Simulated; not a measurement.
# La (dhcp type): how the settings move a single-point run

How sensitive is a single-point run of La (dhcp type) to its settings? A reference run comes first, then one run with altered input.

Program: an electronic-structure code. Level of theory: reference: DFT, PBE, all-electron PAW with datasets made for the crystal, scalar-relativistic. These are calculated values, not measurements.

1 further run of the same task is left out (it didn't finish).

### Step 1. The system as given

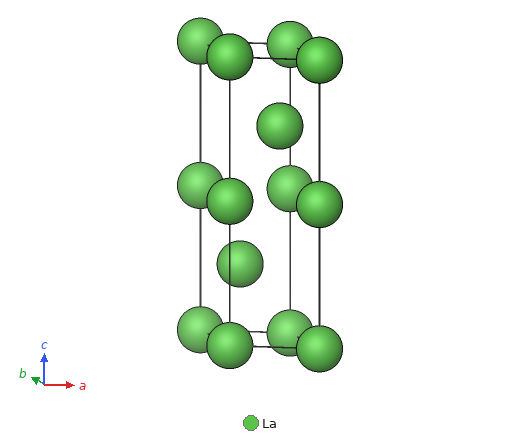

Start, viewed slightly off an axis; lanthanum green. Atoms on the faces are drawn again on the opposite ones.

Coordinates:

```xyz
4
Lattice="3.7697 0.0000 0.0000 -1.8848 3.2646 0.0000 0.0000 0.0000 12.0985" Properties=species:S:1:pos:R:3 pbc="T T T"
La    0.0000    0.0000    0.0000
La    0.0000    0.0000    6.0492
La    0.0000    2.1764    3.0246
La    1.8848    1.0882    9.0738
```

### Step 2. Baseline

File input.yaml:

```yaml
crystal:
  lattice:
    - [3.7696701306, 0.0, 0.0]
    - [-1.8848350653, 3.264630097, 0.0]
    - [0.0, 0.0, 12.0984616132]
  atoms:
    - { symbol: La, position: [0.0, 0.0, 0.0] }
    - { symbol: La, position: [0.0, 0.0, 0.5] }
    - { symbol: La, position: [0.3333333333, 0.6666666667, 0.25] }
    - { symbol: La, position: [0.6666666667, 0.3333333333, 0.75] }
kpoints:
  mp_grid: { grid: [9, 9, 3] }
scf:
  occupations: { method: fermi_dirac, width: 0.08 }
hamiltonian:
  xc: pbe
  pseudopotentials: { kind: all_electron, datasets: crystal }
output:
  forces: true
  stress: true
  eigenvalues: true
```

Run with:

```bash
dft run input.yaml --threads 1 --pin off --max-ram 3072MiB --backend cpu --events-out ev --progress --plain --runs-dir out
```

The main lines of its log:

```text
[...]
Basis set: ecut = 260 eV, 1387 PW (Γ), exchange–correlation on 40×40×128 points (8 copies of the dense FFT grid, shifted against one another)
[...]
k-points: 24 of 243
[...]
SCF iter   1: F=—  HF=-924432.906265 eV  |F-HF|=—  |Δ(HF+E_count)|=         —  Δρ=8.08e-3  dr2=1.07e-1  ethr=2.04e-4  ⟨swp⟩=3.7  Hψ=10799  notcnv=0
preconditioner: auto → Kerker (q_TF=auto, 2.227 Å⁻¹)  [metal: Δε(μ)=0.024 eV  Ē_g=14.115 eV  σ=0.080 eV  W_gap=0.07  n_scr=38 (ndim 8)  ℏωp=18.3 eV  f_vac=0.000  D(μ)=6.40/eV (n_scr^D=52)]
SCF iter   2: F=—  HF=-924432.891510 eV  |F-HF|=—  |Δ(HF+E_count)|=   1.48e-2  Δρ=5.04e-3  dr2=4.43e-2  ethr=2.04e-4  ⟨swp⟩=2.0  Hψ=2246  notcnv=0
[...]
SCF iter   7: F=—  HF=-924432.885152 eV  |F-HF|=—  |Δ(HF+E_count)|=   1.06e-7  Δρ=8.37e-6  dr2=1.28e-7  ethr=4.12e-9  ⟨swp⟩=2.3  Hψ=2262  notcnv=0
SCF iter   8: F=-924432.885152 eV  HF=-924432.885152 eV  |F-HF|=1.16e-10  |Δ(HF+E_count)|=   3.45e-8  Δρ=2.56e-6  dr2=1.21e-8  ethr=2.90e-10  ⟨swp⟩=3.0  Hψ=2489  notcnv=0
[...]
SCF converged after 8 iterations
Free energy (F): -924432.885152 eV
[...]
E sigma→0 (E₀):  -924432.814211 eV
[...]
Fermi energy:    14.015369 eV
[...]
  P = ⅓ Tr σ = 0.0315 GPa (0.315 kbar)
[...]
```

Run time: 33 s. Hardware: 1 thread of Arm Neoverse V1, shared host; peak memory 0.72 GiB.

### Step 3. Changed: dispersion d4

input.yaml: that of step 2 with these lines changed.

```diff
@@ -17,2 +17,3 @@
   pseudopotentials: { kind: all_electron, datasets: crystal }
+  dispersion: d4
 output:
```

Run with:

```bash
dft run input.yaml --threads 1 --pin off --max-ram 3072MiB --backend cpu --events-out ev --progress --plain --runs-dir out
```

What it wrote:

```text
hamiltonian.pseudopotentials.datasets: crystal makes datasets for this crystal and solves the spheres of its atoms anew in each pass: cutoff 260.0 eV, the density's 1040.0 eV; for an error of 0.50 meV an atom under PBE, 2.0 meV for the cell; an energy difference from a run of another recipe may be off by several times the error for the cell, under r2SCAN by more, where some 0.1 meV an atom stays at smaller errors; La in spheres of 1.376 Å, 11 of its electrons in bands
band count auto-derived: 69 (N_el = 44.0; filled up to band 22; 27 by the electrons, moments and atoms)
Engine: dft
Pseudopotentials: kind: all_electron
Pseudopotential: La, paw, valence charge 11, recommended cutoff 260 eV (normal), Koelling and Harmon's equation, gaussian nucleus
Functional definition: PBE
  parameter kappa = 0.804
  parameter beta = 0.06672455060314922
  exchange = pbe_x(kappa = kappa, mu = beta*pi^2/3)
  correlation = pbe_c(beta = beta)
Crystal: 4 atoms, lattice volume = 148.891 Å³
Basis set: ecut = 260 eV, 1387 PW (Γ), exchange–correlation on 40×40×128 points (8 copies of the dense FFT grid, shifted against one another)
Bands: 69, of which v1, the nominal top of the filled ones, is band 22 counted from 1 (21 counted from 0)
Symmetry: 24 space group operations
Space group: P63/mmc (ITA 194), of the structure as read, at distance tolerance 5.3e-5 Å
k-points: 24 of 243
Non-local potential: La, projectors of the file, l = 0: 2, l = 1: 2, l = 2: 1, l = 3: 2
PAW form: soft (Blöchl's): semilocal exchange-correlation on the pseudo side does not see the compensation charge
PAW one-centre angular grid: La, 590 points (default); XC on its mesh's 1849 points in the sphere
Initial density: superposition of atomic densities (neutral atoms: chi_scale 0, normalization atom)
Initial wavefunctions: pseudopotential atomic-orbital guess
Functional: x = pbe(κ = 0.804, μ = 0.2195149727645171), c = pbe(β = 0.06672455060314922)
iter 1 solved again at ethr=2.04e-4 eV; its pass at ethr=1.00e-1 eV (dr2=8.99e-2 eV) is discarded
SCF iter   1: F=—  HF=-924434.066797 eV  |F-HF|=—  |Δ(HF+E_count)|=         —  Δρ=8.08e-3  dr2=1.07e-1  ethr=2.04e-4  ⟨swp⟩=3.7  Hψ=10799  notcnv=0
preconditioner: auto → Kerker (q_TF=auto, 2.227 Å⁻¹)  [metal: Δε(μ)=0.024 eV  Ē_g=14.115 eV  σ=0.080 eV  W_gap=0.07  n_scr=38 (ndim 8)  ℏωp=18.3 eV  f_vac=0.000  D(μ)=6.40/eV (n_scr^D=52)]
SCF iter   2: F=—  HF=-924434.052042 eV  |F-HF|=—  |Δ(HF+E_count)|=   1.48e-2  Δρ=5.04e-3  dr2=4.43e-2  ethr=2.04e-4  ⟨swp⟩=2.0  Hψ=2246  notcnv=0
iter 3 solved again at ethr=2.68e-6 eV; its pass at ethr=1.01e-4 eV (dr2=1.18e-3 eV) is discarded
SCF iter   3: F=—  HF=-924434.045767 eV  |F-HF|=—  |Δ(HF+E_count)|=   6.27e-3  Δρ=8.34e-4  dr2=1.17e-3  ethr=2.68e-6  ⟨swp⟩=3.0  Hψ=7238  notcnv=0
SCF iter   4: F=—  HF=-924434.045774 eV  |F-HF|=—  |Δ(HF+E_count)|=   6.29e-6  Δρ=4.59e-4  dr2=3.68e-4  ethr=2.66e-6  ⟨swp⟩=2.0  Hψ=2265  notcnv=0
SCF iter   5: F=—  HF=-924434.045684 eV  |F-HF|=—  |Δ(HF+E_count)|=   8.93e-5  Δρ=8.97e-5  dr2=1.53e-5  ethr=8.37e-7  ⟨swp⟩=2.0  Hψ=2268  notcnv=0
SCF iter   6: F=—  HF=-924434.045685 eV  |F-HF|=—  |Δ(HF+E_count)|=   2.82e-7  Δρ=3.42e-5  dr2=1.81e-6  ethr=3.47e-8  ⟨swp⟩=4.0  Hψ=2738  notcnv=0
SCF iter   7: F=—  HF=-924434.045685 eV  |F-HF|=—  |Δ(HF+E_count)|=   1.06e-7  Δρ=8.37e-6  dr2=1.28e-7  ethr=4.12e-9  ⟨swp⟩=2.3  Hψ=2262  notcnv=0
SCF iter   8: F=-924434.045685 eV  HF=-924434.045685 eV  |F-HF|=2.33e-10  |Δ(HF+E_count)|=   3.43e-8  Δρ=2.56e-6  dr2=1.21e-8  ethr=2.90e-10  ⟨swp⟩=3.0  Hψ=2489  notcnv=0
SCF 1 converged in 8 iterations: F = -924434.045685 eV  dr2 = 1.21e-8
  Residual-converged pass: ⟨swp⟩=4.6  Hψ=3101  notcnv=0  max |occ|·‖R‖ = 6.4e-6 eV (tolerance 6.7e-6 eV)  dr2=1.17e-8  dr2_onsite=3.16e-9  max |Δocc| = 8.8e-9
SCF converged after 8 iterations
Free energy (F): -924434.045685 eV
Harris-Foulkes:  -924434.045685 eV  (|F-HF|=2.33e-10)
Internal energy: -924433.903802 eV  (E = F + TS)
E sigma→0 (E₀):  -924433.974743 eV
Entropy (-TS):   -0.141883 eV (-35.471 meV/atom)
Past the cutoff: the bands carry plane waves up to 1.75 times it, of which those up to 1.5 times it add -0.000089 eV an atom, each by itself; the spheres take 0.000101 eV an atom off the energy for waves past 1.75 times it
By the cutoff:   a pressure is off by up to 0.005 GPa (1.2 times the spheres' own share and the shells' term, over an atom's volume, and 0.004 GPa: a bound that held against runs at twice the plane waves)
Past the cutoffs: a stress includes 0.0004 GPa for waves and charges beyond them, in addition to the slope of what the spheres take
In the spheres:  the bands' charges fall short by 2.0e-6 e at most (sound up to 1e-3)
Fermi energy:    14.015369 eV
--- Per-component energies (eV) ---
  The terms above E_closure are by the made datasets' own strengths, without shells solved beside the bands.
--- Forces (eV/Å), atoms counted from 1 ---
  atom   1  La     0.00000000    -0.00000000    -0.00000000
  atom   2  La     0.00000000     0.00000000     0.00000000
  atom   3  La    -0.00000000    -0.00000000     0.00000000
  atom   4  La    -0.00000000     0.00000000    -0.00000000
  max |Σ_I F_I| component: 1.39e-17 eV/Å
--- Stress (GPa, compression-positive) ---
       -1.210092      -0.000000      -0.000000
        0.000000      -1.210092       0.000000
       -0.000000       0.000000      -1.209892
  P = ⅓ Tr σ = -1.2100 GPa (-12.100 kbar)
--- Band table (eV; the first three rows and the last of 24) ---
  k-point 0: bands = ["-18.8534", "-18.7528", "-18.7499", "-18.6458", "-3.2236", "-2.5585", "-2.5568", "-2.0269", "-2.0269", "-1.9364", "-1.9364", "-1.9270", "-1.9270", "-1.8339", "-1.8339", "-1.7994", "10.7968", "12.1247", "12.1324", "12.2552", "14.5074", "14.6404", "15.2531", "15.2531", "15.2620", "15.2654", "15.3246", "15.3246", "15.3524", "15.4699", "15.4699", "15.5495", "15.5495", "15.5834", "15.6702", "15.7273", "15.7273", "15.7325", "15.7325", "15.7430", "15.7430", "15.7498", "15.7498", "15.8228", "15.8742", "16.2437", "16.2437", "16.2679", "16.2733", "16.2733", "16.3140", "16.3239", "16.3244", "16.3343", "16.3357", "16.4601", "16.4601", "16.4924", "16.4924", "17.1655", "17.4511", "17.4511"]
  k-point 1: bands = ["-18.8400", "-18.8028", "-18.6990", "-18.6602", "-3.1385", "-2.8999", "-2.1927", "-2.0143", "-2.0143", "-1.9798", "-1.9798", "-1.9080", "-1.8830", "-1.8830", "-1.8471", "-1.8471", "11.0098", "11.5566", "12.2945", "12.3384", "14.6406", "14.9681", "14.9893", "15.2841", "15.2841", "15.3275", "15.3275", "15.3694", "15.4379", "15.4691", "15.4691", "15.5072", "15.5167", "15.5167", "15.6248", "15.7017", "15.7294", "15.7294", "15.7323", "15.7323", "15.7447", "15.7447", "15.7483", "15.7483", "16.0092", "16.1644", "16.2775", "16.2775", "16.3104", "16.3104", "16.3154", "16.3191", "16.3292", "16.3329", "16.3838", "16.3838", "16.4219", "16.4219", "16.4949", "16.8785", "17.6422", "17.6422"]
  k-point 2: bands = ["-18.8343", "-18.7388", "-18.7359", "-18.6373", "-3.1726", "-2.5794", "-2.5778", "-2.1518", "-2.0674", "-2.0216", "-2.0210", "-1.9651", "-1.9591", "-1.9555", "-1.8499", "-1.8213", "11.1170", "12.4135", "12.4154", "12.5523", "14.1581", "14.4096", "14.6266", "14.6731", "14.8491", "15.2916", "15.3795", "15.4218", "15.4905", "15.5495", "15.5972", "15.6218", "15.6497", "15.6631", "15.7004", "15.7263", "15.7460", "15.7613", "15.7926", "15.7935", "15.8344", "15.8385", "15.8453", "15.8857", "15.9303", "16.1669", "16.1792", "16.2250", "16.2343", "16.2569", "16.3035", "16.3073", "16.3152", "16.4071", "16.4481", "16.4696", "16.6934", "16.7046", "16.7314", "16.8201", "17.2157", "17.2322"]
  k-point 23: bands = ["-18.6152", "-18.6151", "-18.6125", "-18.6125", "-2.8917", "-2.8917", "-2.8880", "-2.7587", "-2.6988", "-2.6988", "-2.5471", "-2.5471", "-2.2501", "-2.1564", "-2.1564", "-2.1009", "12.9700", "12.9700", "13.5040", "13.8100", "13.8100", "13.8304", "14.1103", "14.1103", "14.8844", "14.8952", "14.8952", "14.9187", "15.5314", "15.5314", "15.5962", "15.5962", "15.6284", "15.6532", "15.7647", "15.7647", "15.8569", "15.8569", "15.9025", "15.9529", "16.0995", "16.0995", "16.1819", "16.1899", "16.1909", "16.1909", "16.2039", "16.2039", "16.2177", "16.2266", "16.2266", "16.2493", "16.3121", "16.3255", "16.3255", "16.3416", "17.1726", "17.1726", "17.9618", "17.9618", "19.2329", "19.3246"]
```

Run time: 31 s. Hardware: 1 thread of Arm Neoverse V1, shared host; peak memory 0.72 GiB.

The energy moves by -290.1 meV/atom, nearly all of it the dispersion term itself (-290.1 meV/atom); that offset belongs to the model and is no gain or loss of stability; the pressure goes from 0.0 to -1.2 GPa.

### Step 4. Comparison

| run | ending | energy change | pressure (GPa) | gap (eV) | force (eV/Å) | cycles | time |
| --- | --- | --- | --- | --- | --- | --- | --- |
| reference | converged | 0 | 0.0 | 0.00 | 0.00 | 8 | 33 s |
| 1: dispersion d4 | converged | -290.1 meV/atom (offset of the dispersion model) | -1.2 | 0.00 | 0.00 | 8 | 31 s |

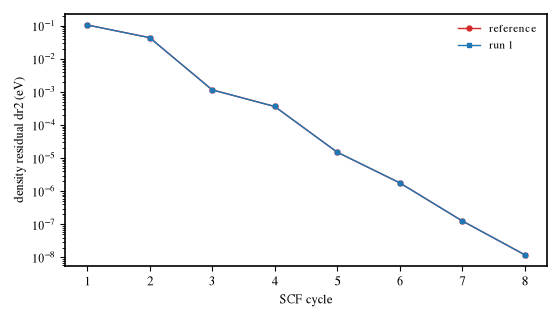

Residual by cycle in the longest SCF loop of each run; runs are numbered as in the table.

The energy moves by -290.1 meV/atom, nearly all of it the dispersion term itself (-290.1 meV/atom); that offset belongs to the model and is no gain or loss of stability; the pressure goes from 0.0 to -1.2 GPa.
